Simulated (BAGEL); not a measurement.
# One shape, several levels: triplet GaH3

Aim: a comparison of 4 runs (ROHF/6-31G*, UHF/6-31G*, ROHF/def2-TZVPPD, FCI/STO-3G) of triplet GaH3. 

The results are computed with BAGEL 1.2.2.

## 1. The structure to begin with

The species is GaH3 (4 atoms), typed as a triplet with charge 0. SMILES of the parent species: `[GaH3]`. The shape is that of a PBE0-D4/def2-TZVP optimisation. That shape belongs to the parent species and isn't relaxed for this state.

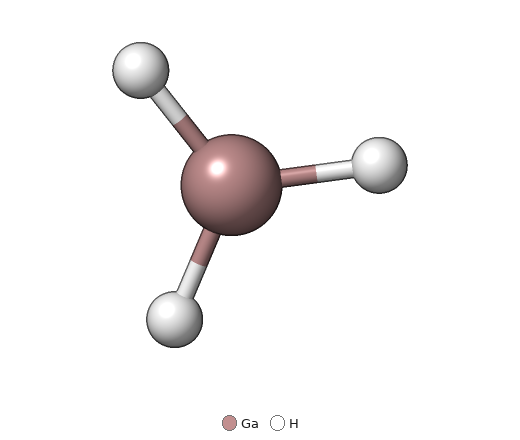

Viewed from a chosen angle; gallium pink, hydrogen white.

## 2. A single-point energy at ROHF/6-31G(d) (density fitting with qzvpp-jkfit, spherical functions) (run 1)

input.json reads:

```json
{ "bagel": [

{
  "title": "molecule",
  "basis": "6-31gs.json",
  "df_basis": "qzvpp-jkfit",
  "angstrom": true,
  "geometry": [
    { "atom": "Ga", "xyz": [       0.013400,      -0.014900,      -0.004600 ] },
    { "atom": "H", "xyz": [       1.252400,       0.343800,       0.887700 ] },
    { "atom": "H", "xyz": [      -0.552100,      -1.477800,      -0.009700 ] },
    { "atom": "H", "xyz": [      -0.658400,       1.088700,      -0.893700 ] }
  ]
},

{ "title": "rohf", "nopen": 2 },

{ "title": "print", "file": "orbitals.molden", "orbitals": true }

]}
```

The basis set 6-31G* is read from a file made from the Basis Set Exchange's data (not shown).

On the command line:

```bash
$ BAGEL_NUM_THREADS=1 BAGEL input.json > input.out
```

Standard output:

```text
* using 1 threads per process

  ===============================================================
  ===============================================================

  *** Geometry ***

  { "atom" : "Ga", "xyz" : [      0.025322,     -0.028157,     -0.008693 ] },
  { "atom" : "H", "xyz" : [      2.366693,      0.649688,      1.677510 ] },
  { "atom" : "H", "xyz" : [     -1.043318,     -2.792637,     -0.018330 ] },
  { "atom" : "H", "xyz" : [     -1.244196,      2.057345,     -1.688848 ] },

  Number of auxiliary basis functions:      320

  Since a DF basis is specified, we compute 2- and 3-index integrals:
    o Being stored without compression. Storage requirement is 0.004 GB

  Number of basis functions:       38
  Number of electrons      :       34

    * METHOD: MOLECULE                             0.07

  *** Open-shell HF ***

  === Nuclear Repulsion ===
    31.9625584112

      * DIIS with orbital gradients will be used.

  === ROHF iteration (6-31gs.json) ===
      0      -1924.43120674          0.02521927           0.02
      1      -1924.46943111          0.01630085           0.02
      2      -1924.47639710          0.01147139           0.02
      3      -1924.47977172          0.00403481           0.02
      4      -1924.48231376          0.00186884           0.02
      5      -1924.48304051          0.00033412           0.02
      6      -1924.48339650          0.00010192           0.02
      7      -1924.48336273          0.00004336           0.02
      8      -1924.48336889          0.00002112           0.02
      9      -1924.48336922          0.00001258           0.02
     10      -1924.48337082          0.00000775           0.02
     11      -1924.48337089          0.00000375           0.02
     12      -1924.48337071          0.00000104           0.02
     13      -1924.48337049          0.00000029           0.02
     14      -1924.48337053          0.00000012           0.02
     15      -1924.48337054          0.00000003           0.02
     16      -1924.48337054          0.00000002           0.02
     17      -1924.48337054          0.00000001           0.02
    * SCF iteration converged.

    * S^2 (ROHF) is 2.0000

    * Permanent dipole moment:
           (   -0.785434,    -0.226470,    -0.562934) a.u.

    * METHOD: ROHF                                 0.40

    * METHOD: PRINT                                0.00

  ===============================================================
```

Run time: 0.62 s. Hardware: 1 thread of Arm Neoverse V2, shared host; peak memory 0.083 GiB.

## 3. The energy at UHF/6-31G(d) (density fitting with qzvpp-jkfit, spherical functions) (run 2)

calc.json reads:

```json
{ "bagel" : [

{
  "title" : "molecule",
  "basis" : "6-31gs.json",
  "df_basis" : "qzvpp-jkfit",
  "angstrom" : true,
  "geometry" : [
    { "atom" : "Ga", "xyz" : [    0.013400,   -0.014900,   -0.004600 ] },
    { "atom" : "H", "xyz" : [    1.252400,    0.343800,    0.887700 ] },
    { "atom" : "H", "xyz" : [   -0.552100,   -1.477800,   -0.009700 ] },
    { "atom" : "H", "xyz" : [   -0.658400,    1.088700,   -0.893700 ] }
  ]
},
{ "title" : "uhf", "nopen" : 2 },
{ "title" : "print", "file" : "orbitals.molden", "orbitals" : true }

]}
```

The basis set 6-31G* is read from a file made from the Basis Set Exchange's data (not shown).

On the command line:

```bash
$ BAGEL_NUM_THREADS=1 BAGEL calc.json > calc.out
```

Standard output:

```text
* using 1 threads per process

  ===============================================================
  ===============================================================

  *** Geometry ***

  { "atom" : "Ga", "xyz" : [      0.025322,     -0.028157,     -0.008693 ] },
  { "atom" : "H", "xyz" : [      2.366693,      0.649688,      1.677510 ] },
  { "atom" : "H", "xyz" : [     -1.043318,     -2.792637,     -0.018330 ] },
  { "atom" : "H", "xyz" : [     -1.244196,      2.057345,     -1.688848 ] },

  Number of auxiliary basis functions:      320

  Since a DF basis is specified, we compute 2- and 3-index integrals:
    o Being stored without compression. Storage requirement is 0.004 GB

  Number of basis functions:       38
  Number of electrons      :       34

    * METHOD: MOLECULE                             0.07

  *** Open-shell HF ***

  === Nuclear Repulsion ===
    31.9625584112

      * DIIS with orbital gradients will be used.

  === UHF iteration (6-31gs.json) ===
      0      -1924.43120674          0.02521927           0.02
      1      -1924.47343916          0.01605967           0.02
      2      -1924.48049922          0.01115534           0.02
      3      -1924.48329172          0.00312309           0.02
      4      -1924.48508033          0.00132161           0.02
      5      -1924.48556632          0.00037917           0.02
      6      -1924.48570028          0.00013993           0.02
      7      -1924.48574412          0.00002715           0.02
      8      -1924.48574706          0.00002114           0.02
      9      -1924.48574822          0.00001497           0.02
     10      -1924.48574849          0.00001340           0.02
     11      -1924.48574856          0.00001289           0.02
     12      -1924.48574878          0.00001142           0.02
     13      -1924.48574930          0.00000714           0.02
     14      -1924.48574954          0.00000127           0.02
     15      -1924.48574954          0.00000104           0.02
     16      -1924.48574955          0.00000091           0.02
     17      -1924.48574955          0.00000043           0.02
     18      -1924.48574955          0.00000011           0.02
     19      -1924.48574955          0.00000006           0.02
     20      -1924.48574955          0.00000004           0.02
     21      -1924.48574955          0.00000004           0.02
     22      -1924.48574955          0.00000003           0.02
     23      -1924.48574955          0.00000003           0.02
     24      -1924.48574955          0.00000002           0.02
     25      -1924.48574955          0.00000001           0.02
     26      -1924.48574955          0.00000001           0.02
     27      -1924.48574955          0.00000001           0.02
    * SCF iteration converged.

    * S^2 (UHF) is 2.0065

    * Permanent dipole moment:
           (   -0.760388,    -0.219282,    -0.545011) a.u.

    * METHOD: UHF                                  0.57

    * METHOD: PRINT                                0.00

  ===============================================================
```

It took 0.78 s on 1 thread of Arm Neoverse V2, shared host; peak memory 0.083 GiB.

Run 3 isn't shown in full; the table further down has it.

## 4. The energy at FCI/STO-3G (density fitting with qzvpp-jkfit) (run 4)

fci.json reads:

```json
{ "bagel" : [

{
  "title" : "molecule",
  "basis" : "sto-3g",
  "df_basis" : "qzvpp-jkfit",
  "angstrom" : "true",
  "geometry" : [
    { "atom" : "Ga", "xyz" : [    0.013400,   -0.014900,   -0.004600 ] },
    { "atom" : "H", "xyz" : [    1.252400,    0.343800,    0.887700 ] },
    { "atom" : "H", "xyz" : [   -0.552100,   -1.477800,   -0.009700 ] },
    { "atom" : "H", "xyz" : [   -0.658400,    1.088700,   -0.893700 ] }
  ]
},
{ "title" : "hf" },
{ "title" : "fci", "nstate" : 1, "ncore" : 9, "nspin" : 2 }

]}
```

On the command line:

```bash
$ BAGEL_NUM_THREADS=1 BAGEL fci.json > fci.out
```

Standard output:

```text
* using 1 threads per process

  ===============================================================
  ===============================================================

  *** Geometry ***

  { "atom" : "Ga", "xyz" : [      0.025322,     -0.028157,     -0.008693 ] },
  { "atom" : "H", "xyz" : [      2.366693,      0.649688,      1.677510 ] },
  { "atom" : "H", "xyz" : [     -1.043318,     -2.792637,     -0.018330 ] },
  { "atom" : "H", "xyz" : [     -1.244196,      2.057345,     -1.688848 ] },

  Number of auxiliary basis functions:      320

  Since a DF basis is specified, we compute 2- and 3-index integrals:
    o Being stored without compression. Storage requirement is 0.001 GB

  Number of basis functions:       21
  Number of electrons      :       34

    * METHOD: MOLECULE                             0.05

  *** RHF ***

  === Nuclear Repulsion ===
    31.9625584112

      * DIIS with orbital gradients will be used.

[... 6 lines left out ...]
    * SCF iteration converged.
[... 1 line left out ...]
    * Permanent dipole moment:
[... 47 lines left out ...]
     * ci vector, state   0, <S^2> = 2.0000
       22222a22a...     0.9343788599
       22222.22aa..    -0.1411482985
       b2222a22aa..     0.0906698707
       22222a2aa.b.    -0.0778143947
       22222aa2a..b    -0.0778053460
       22b22a22a.a.     0.0744010098
       2b222a22a..a    -0.0743864576
       a2222a22ba..    -0.0733670809
       22222a2ba.a.     0.0723510171
       22222ab2a..a     0.0723450891
       22.22a22a2..    -0.0574358741
       2.222a22a2..    -0.0574305739
       22.22a22a.2.    -0.0554624014
       2.222a22a..2    -0.0554598428
       22222a2aa..b     0.0531166688
       22222aa2a.b.    -0.0531108991

    * METHOD: FCI                                  5.92

  ===============================================================
```

Wall time 6.3 s (1 thread of Arm Neoverse V2, shared host); peak memory 0.31 GiB.

## 5. The series

```tsv
run	level	start charge	start multiplicity	number of roots	energy (Eh)	dipole moment (D)	⟨S²⟩	wall time
1	ROHF/6-31G* (density fitting with qzvpp-jkfit, spherical functions)	–	–	–	-1924.483371	2.52	2.000	0.62 s
2	UHF/6-31G* (density fitting with qzvpp-jkfit, spherical functions)	–	–	–	-1924.485750	2.44	2.006	0.78 s
3	ROHF/def2-TZVPPD (density fitting with qzvpp-jkfit)	–	–	–	-1924.780008	2.09	2.000	1.7 s
4	FCI/STO-3G (density fitting with qzvpp-jkfit)	0	1	1	-1902.743313	–	–	6.3 s
```

## 6. Outcome

| quantity | value |
| --- | --- |
| run 4: total energy | -1902.74331 Eh |

**Reading.** Among the runs that give it from their own density at one geometry, the dipole moment runs from 2.09 D (ROHF/def2-TZVPPD) to 2.52 D (ROHF/6-31G*). Basis or surroundings differ between these two runs. All runs together took 9.4 s, the longest 6.3 s.
